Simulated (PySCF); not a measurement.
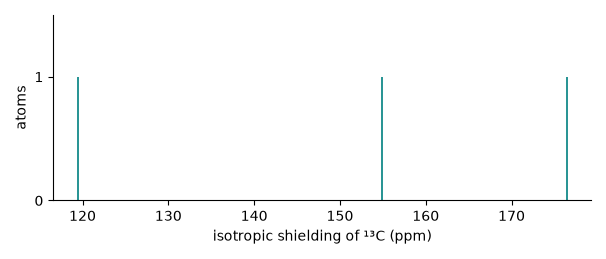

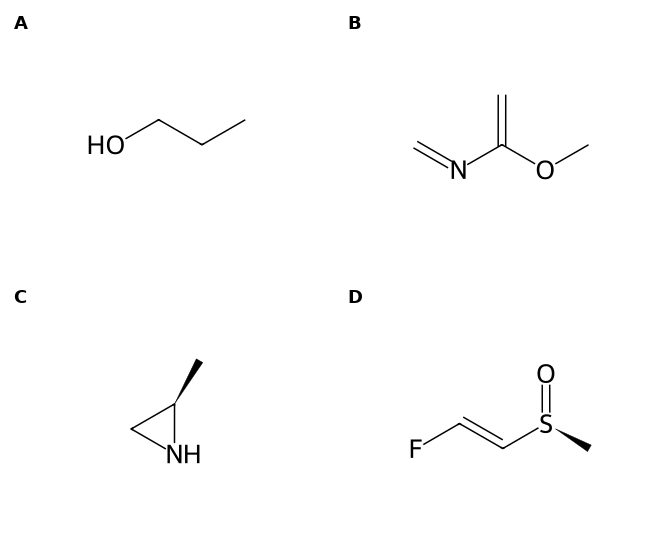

The sticks are computed shieldings of one of the molecules, for one fixed geometry (PBE0-D3(BJ)/def2-SVP) with near-equal lines merged to their mean. Low shielding means a high chemical shift. Method: GIAO PBE0/6-311+G(2d,p) NMR shielding, non-relativistic, gas phase (PySCF 2.14.0).

**Match the spectrum to a structure.**

A, `CCCO`. Its 3 C atoms give lines at 119.4, 154.9, 176.4 ppm.

Timing: 4 timed runs behind this (PBE0/6-311+G(2d,p) NMR shielding; inputs of 11 to 13 atoms) took 9.5 to 33 s of wall time each, on one thread (processor not recorded).
